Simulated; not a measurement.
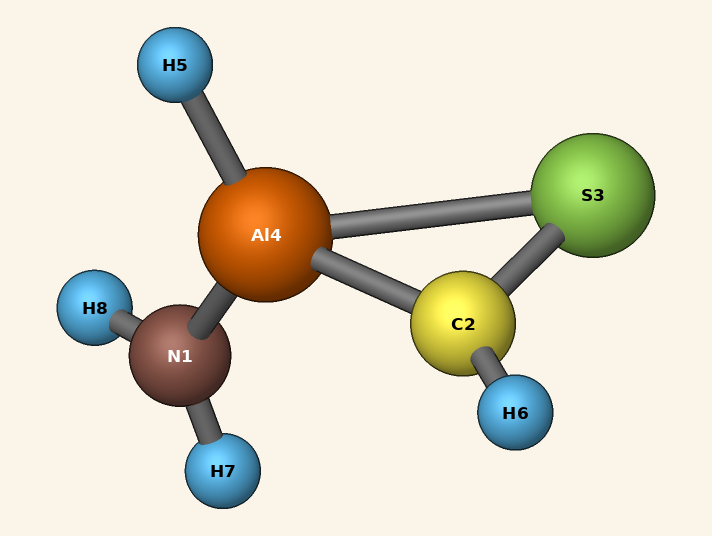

The questions are on Mulliken charges. Computed geometry: PBE-D4/def2-SVP optimisation. No frequency run is at hand to confirm it as a minimum. Level of theory: RKS PBE-D4/def2-SVP.

Which atom carries the highest charge (most positive or least negative)?

Answer. Al4 (0.51 e).

And the lowest?

Answer. N1 (−0.40 e).

List the Mulliken charges.

| atom | value (e) |
| --- | --- |
| N1 | −0.40 |
| C2 | −0.25 |
| S3 | −0.06 |
| Al4 | 0.51 |
| H5 | −0.13 |
| H6 | 0.08 |
| H7 | 0.12 |
| H8 | 0.12 |

Mulliken values depend strongly on the basis set and can even reverse the polarity of a bond.

Run time: the run behind this (8 atoms in its input) took 27 s (wall time) on 2 threads of Arm Neoverse V2. The host was shared with other jobs. The program was a development build.
